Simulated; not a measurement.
# Cd_Al in AlN: formation energy and charge states

Cd on an Al site (Cd_Al) in AlN (F4̄3m), in a supercell of 54 atoms. The total energies were computed with r²SCAN. Formation energies are given with chemical potentials of the pure elements. For Al that is the Al-rich limit. Other conditions shift all charge states alike, by an amount that depends on the compounds of Cd too. The solid line is the lowest formation energy, dotted lines continue each charge state, and the slope is the charge.

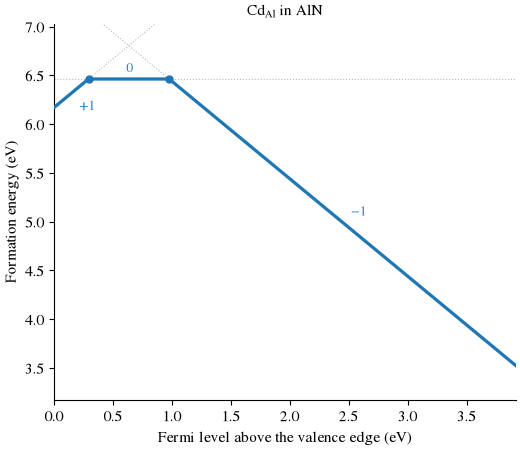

As the Fermi level rises through the gap, the lowest state goes +1 → 0 → −1. The transition levels are ε(+1/0) = 0.30 eV and ε(0/−1) = 0.98 eV above the valence edge.

| charge state | formation energy at the valence edge (eV) | at the conduction edge (eV) |
| --- | --- | --- |
| +1 | 6.17 | 10.09 |
| 0 | 6.46 | 6.46 |
| −1 | 7.44 | 3.52 |

Charge states from +1 to −1 were run. Charged states carry corrections for the periodic images and the potential's zero, of up to 0.59 eV. The gap is 3.92 eV in r²SCAN, as a rule still less than the measured one. The chemical potential of Cd is that of the pure element; where a compound with the host's elements holds it more firmly, the true limit is lower, which raises all these energies alike and leaves the levels alone. The host's structure is taken as given; whether AlN has it at room conditions isn't tested.

Measured cost of this study's runs, whether or not they are used above, all on 4 threads of Arm Neoverse V1, shared host:

| run | level | formula | atoms | charge | k-mesh | cutoff | runs | wall time |
| --- | --- | --- | --- | --- | --- | --- | --- | --- |
| relaxation of atoms | r2SCAN | Al26CdN27 | 54 | -1 | 1×1×1 | 500 eV | 1 | 54 s |
| relaxation of atoms | r2SCAN, spin-polarised | Al26CdN27 | 54 | 0 | 1×1×1 | 500 eV | 1 | 3.5 min |
| relaxation of atoms | r2SCAN | Al26CdN27 | 54 | +1 | 1×1×1 | 500 eV | 1 | 80 s |
| relaxation of atoms | r2SCAN, spin-polarised | Al26CdN27 | 54 | +1 | 1×1×1 | 500 eV | 1 | 2.1 min |
| relaxation of atoms and bands | r2SCAN | AlN | 2 | 0 | 3×3×3 | 500 eV | 1 | 2.3 s |
| SCF, from a saved state | r2SCAN | Al26CdN27 | 54 | -1 | 2×2×2 | 500 eV | 1 | 37 s |
| SCF, from a saved state | r2SCAN, spin-polarised | Al26CdN27 | 54 | 0 | 2×2×2 | 500 eV | 3 | 1.7 to 2.7 min each |
| SCF and fields at the nuclei, from a saved state | r2SCAN, spin-polarised | Al26CdN27 | 54 | 0 | 2×2×2 | 500 eV | 1 | 2.2 min |
| SCF, from a saved state | r2SCAN | Al26CdN27 | 54 | +1 | 2×2×2 | 500 eV | 1 | 60 s |
| SCF and fields at the nuclei, from a saved state | r2SCAN, spin-polarised | Al26CdN27 | 54 | +1 | 2×2×2 | 500 eV | 1 | 2.1 min |
| SCF and bands | r2SCAN | AlN | 2 | 0 | 6×6×6 | 500 eV | 1 | 1.8 s |
| place-levels (post-processing) | r2SCAN | Al26CdN27 | 54 | 0 | – | – | 1 | 0.46 s |

Each time is that of one step. Some steps read the files of earlier runs, which need not all be listed here.
